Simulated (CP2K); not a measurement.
# BH3 (borane) at HF/STO-3G

What is the energy change on altering one bond length of BH3 (borane) at HF/STO-3G? 

The results are computed with CP2K 2026.2.

1 further run of the same task is left out (set aside as unsound or not needed).

### 1 Starting point

BH3 has 4 atoms, charge 0, and is taken as a singlet. As SMILES, `B`. Geometry: relaxed at PBE0-D4/def2-TZVP.

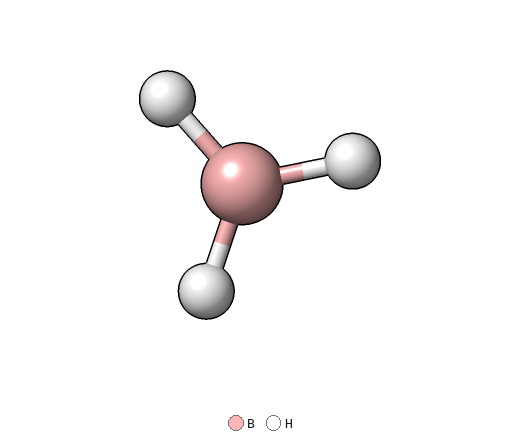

The structure, seen from a chosen angle (boron pink, hydrogen white).

### 2 A single-point energy at HF/STO-3G

Contents of molecule.xyz:

```xyz
4

B      0.013900    -0.015100    -0.005100
H      0.982200     0.381700     0.568800
H     -0.276200    -1.171800     0.043000
H     -0.664400     0.744900    -0.626900
```

Contents of run.inp:

```
&GLOBAL
   PROJECT run
   RUN_TYPE ENERGY
   PRINT_LEVEL MEDIUM
&END GLOBAL

&FORCE_EVAL
   METHOD Quickstep
   &DFT
      BASIS_SET_FILE_NAME ./sto_3g.basis
      POTENTIAL_FILE_NAME POTENTIAL
      CHARGE 0
      MULTIPLICITY 1
      &QS
         METHOD GAPW
         EPS_DEFAULT 1.0E-10
      &END QS
      &MGRID
         CUTOFF 280
         REL_CUTOFF 50
         NGRIDS 4
      &END MGRID
      &POISSON
         PERIODIC NONE
         POISSON_SOLVER WAVELET
      &END POISSON
      &SCF
         SCF_GUESS ATOMIC
         EPS_SCF 1.0E-07
         MAX_SCF 80
         ADDED_MOS 3
         &DIAGONALIZATION
            ALGORITHM STANDARD
         &END DIAGONALIZATION
         &MIXING
            METHOD DIRECT_P_MIXING
            ALPHA 0.4
         &END MIXING
      &END SCF
      &XC
         &XC_FUNCTIONAL NONE
         &END XC_FUNCTIONAL
         &HF
            FRACTION 1
            &SCREENING
               EPS_SCHWARZ 1.0E-10
               SCREEN_ON_INITIAL_P F
            &END SCREENING
            &INTERACTION_POTENTIAL
               POTENTIAL_TYPE COULOMB
            &END INTERACTION_POTENTIAL
            &MEMORY
               MAX_MEMORY 1050
            &END MEMORY
         &END HF
      &END XC
      &PRINT
         &MOMENTS
            PERIODIC F
            REFERENCE COM
            MAX_MOMENT 1
         &END MOMENTS
         &MO ON
            ENERGIES T
            OCCUPATION_NUMBERS T
            NDIGITS 6
            &EACH
               QS_SCF 0
            &END EACH
            ADD_LAST NUMERIC
         &END MO
         &LOWDIN ON
         &END LOWDIN
         &HIRSHFELD OFF
         &END HIRSHFELD
         &MO_MOLDEN ON
            NDIGITS 8
         &END MO_MOLDEN
      &END PRINT
   &END DFT
   &SUBSYS
      &CELL
         ABC [angstrom] 11.9 11.9 11.9
         PERIODIC NONE
      &END CELL
      &TOPOLOGY
         COORD_FILE_NAME molecule.xyz
         COORD_FILE_FORMAT XYZ
         &CENTER_COORDINATES
         &END CENTER_COORDINATES
      &END TOPOLOGY
      &KIND B
         BASIS_SET STO-3G
         POTENTIAL ALL
         LEBEDEV_GRID 194
         RADIAL_GRID 100
      &END KIND
      &KIND H
         BASIS_SET STO-3G
         POTENTIAL ALL
         LEBEDEV_GRID 194
         RADIAL_GRID 100
      &END KIND
   &END SUBSYS
&END FORCE_EVAL
```

On the command line:

```console
$ OMP_NUM_THREADS=1 cp2k.psmp -i run.inp > run.out 2>&1
```

Standard output:

```text
CP2K| version string:                                       CP2K version 2026.2
[...]
 GLOBAL| Method name                                                        CP2K
[...]
 GLOBAL| Run type                                                         ENERGY
[...]
 DFT| Spin restricted Kohn-Sham (RKS) calculation                            RKS
 DFT| Multiplicity                                                             1
[...]
 DFT| Charge                                                                   0
[...]
 QS| Method:                                                                GAPW
[...]
 QS| Density cutoff [a.u.]:                                                140.0
[...]
 QS| Relative density cutoff [a.u.]:                                        25.0
[...]
                             - Atoms:                                          4
[...]
                             - Spherical basis functions:                      8
[...]
 Number of electrons:                                                          8
[...]
     1 P_Mix/Diag. 0.40E+00    0.9     1.36311467       -25.4375846784 -2.54E+01
[...]
    15 DIIS/Diag.  0.14E-09    0.6     6.1660E-10       -26.0691463159 -1.71E-13
  *** SCF run converged in    15 steps ***
[...]
  Overlap energy of the core charge distribution:               0.00001566626665
  Self energy of the core charge distribution:                -20.48375968541510
  Core Hamiltonian energy:                                     -4.48181257741514
  Hartree energy:                                               9.89839193344637
  Exchange-correlation energy:                                  0.00000000000000
  Hartree-Fock Exchange energy:                                -4.99314211692167
[...]
                     Mulliken Population Analysis
 #  Atom  Element  Kind  Atomic population                           Net charge
       1     B        1          4.808910                              0.191090
       2     H        2          1.063698                             -0.063698
       3     H        2          1.063694                             -0.063694
       4     H        2          1.063697                             -0.063697
 # Total charge                              8.000000                  0.000000
[...]
  Dipole moment [Debye]
    X=  0.1163444E-03 Y= -0.8899090E-04 Z= -0.1937688E-03  Total=      0.0002429
 ENERGY| Total FORCE_EVAL ( QS ) energy [hartree]            -26.069146315935999
[...]
```

Wall time 11 s (1 thread of Intel Xeon 6975P-C (Granite Rapids), shared host); peak memory 0.75 GiB.

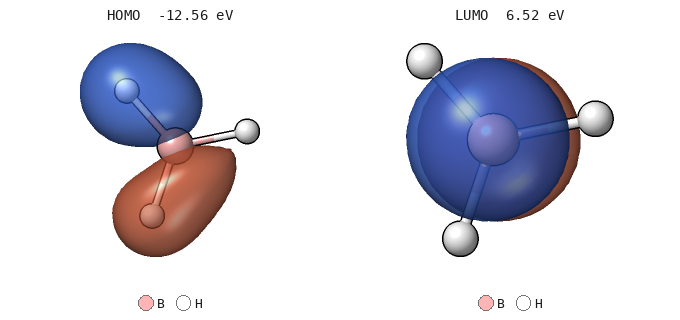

Frontier orbitals of this run, surfaces at ±0.2 Å^-3/2.

### 3 The distorted shape at the same level

Contents of mol.inp:

```
&GLOBAL
 PROJECT mol
 RUN_TYPE ENERGY
 PRINT_LEVEL MEDIUM
&END GLOBAL

&FORCE_EVAL
 METHOD QS
 &DFT
  BASIS_SET_FILE_NAME ./sto_3g.basis
  POTENTIAL_FILE_NAME POTENTIAL
  &QS
   METHOD GAPW
   EPS_DEFAULT 1.0E-10
  &END QS
  ! real-space grids
  &MGRID
   CUTOFF 280
   REL_CUTOFF 50
   NGRIDS 4
  &END MGRID
  ! cluster boundary conditions
  &POISSON
   PERIODIC NONE
   POISSON_SOLVER WAVELET
  &END POISSON
  ! self-consistent field
  &SCF
   SCF_GUESS ATOMIC
   EPS_SCF 1.0E-07
   MAX_SCF 100
   ADDED_MOS 3
   &DIAGONALIZATION
    ALGORITHM STANDARD
   &END DIAGONALIZATION
   &MIXING
    METHOD DIRECT_P_MIXING
    ALPHA 0.4
   &END MIXING
  &END SCF
  &XC
   &XC_FUNCTIONAL NONE
   &END XC_FUNCTIONAL
   ! exact exchange
   &HF
    FRACTION 1
    &SCREENING
     EPS_SCHWARZ 1.0E-10
    &END SCREENING
    &MEMORY
     MAX_MEMORY 1050
    &END MEMORY
   &END HF
  &END XC
  ! extra output
  &PRINT
   &MOMENTS
    PERIODIC F
    REFERENCE COM
    MAX_MOMENT 1
   &END MOMENTS
   &MO ON
    ENERGIES T
    OCCUPATION_NUMBERS T
    NDIGITS 6
    &EACH
     QS_SCF 0
    &END EACH
    ADD_LAST NUMERIC
   &END MO
   &LOWDIN ON
   &END LOWDIN
   &HIRSHFELD OFF
   &END HIRSHFELD
  &END PRINT
 &END DFT
 &SUBSYS
  ! vacuum box
  &CELL
   ABC 12.5 12.5 12.5
   PERIODIC NONE
  &END CELL
  &COORD
   UNIT bohr
   B      0.3003531     1.0643145    -0.0550817
   H      2.1301749     1.8141579     1.0294321
   H     -0.5219424    -2.2143811     0.0812582
   H     -0.9814482     2.5005064    -1.2301134
  &END COORD
  &TOPOLOGY
   &CENTER_COORDINATES
   &END CENTER_COORDINATES
  &END TOPOLOGY
  &KIND B
   BASIS_SET STO-3G
   POTENTIAL ALL
   LEBEDEV_GRID 194
   RADIAL_GRID 100
  &END KIND
  &KIND H
   BASIS_SET STO-3G
   POTENTIAL ALL
   LEBEDEV_GRID 194
   RADIAL_GRID 100
  &END KIND
 &END SUBSYS
&END FORCE_EVAL
```

On the command line:

```console
$ OMP_NUM_THREADS=1 cp2k.psmp -i mol.inp -o mol.out
```

Standard output:

```text
CP2K| version string:                                       CP2K version 2026.2
[...]
 GLOBAL| Method name                                                        CP2K
[...]
 GLOBAL| Run type                                                         ENERGY
[...]
 DFT| Spin restricted Kohn-Sham (RKS) calculation                            RKS
 DFT| Multiplicity                                                             1
[...]
 DFT| Charge                                                                   0
[...]
 QS| Method:                                                                GAPW
[...]
 QS| Density cutoff [a.u.]:                                                140.0
[...]
 QS| Relative density cutoff [a.u.]:                                        25.0
[...]
                             - Atoms:                                          4
[...]
                             - Spherical basis functions:                      8
[...]
 Number of electrons:                                                          8
[...]
     1 P_Mix/Diag. 0.40E+00    1.1     1.24222154       -25.2509684538 -2.53E+01
[...]
    14 DIIS/Diag.  0.27E-07    0.8     0.00000002       -25.9425899282 -4.26E-14
  *** SCF run converged in    14 steps ***
[...]
  Overlap energy of the core charge distribution:               0.00001044581208
  Self energy of the core charge distribution:                -20.48375968541510
  Core Hamiltonian energy:                                     -4.54356585437889
  Hartree energy:                                               9.99330521470545
  Exchange-correlation energy:                                  0.00000000000000
  Hartree-Fock Exchange energy:                                -4.89108853012774
[...]
                     Mulliken Population Analysis
 #  Atom  Element  Kind  Atomic population                           Net charge
       1     B        1          4.781638                              0.218362
       2     H        2          1.058106                             -0.058106
       3     H        2          1.102151                             -0.102151
       4     H        2          1.058105                             -0.058105
 # Total charge                              8.000000                 -0.000000
[...]
  Dipole moment [Debye]
    X=  0.1197366E+00 Y=  0.4769284E+00 Z= -0.2000742E-01  Total=      0.4921360
 ENERGY| Total FORCE_EVAL ( QS ) energy [hartree]            -25.942589928198935
[...]
```

Wall time 13 s (1 thread of Intel Xeon 6975P-C (Granite Rapids), shared host); peak memory 0.79 GiB.

### 4 Summary of results

Level: HF/STO-3G.

| quantity | value |
| --- | --- |
| first shape: total energy | -26.06915 Eh |
| first shape: dipole moment | 0.00 D |
| first shape: HOMO energy | -12.56 eV |
| first shape: LUMO energy | 6.52 eV |
| first shape: HOMO–LUMO gap | 19.08 eV |
| distorted shape: total energy | -25.94259 Eh |
| distorted shape: dipole moment | 0.49 D |
| distorted shape: HOMO energy | -9.16 eV |
| distorted shape: LUMO energy | 6.41 eV |
| distorted shape: HOMO–LUMO gap | 15.57 eV |
| energy change with the B1–H3 bond stretched from 1.193 to 1.790 Å | 3.444 eV |

With the B1–H3 bond stretched from 1.193 to 1.790 Å the energy rises by 3.44 eV (332 kJ/mol). The first shape isn't relaxed at this level, so the change isn't measured from a minimum. The minimal basis adds a large error of its own.
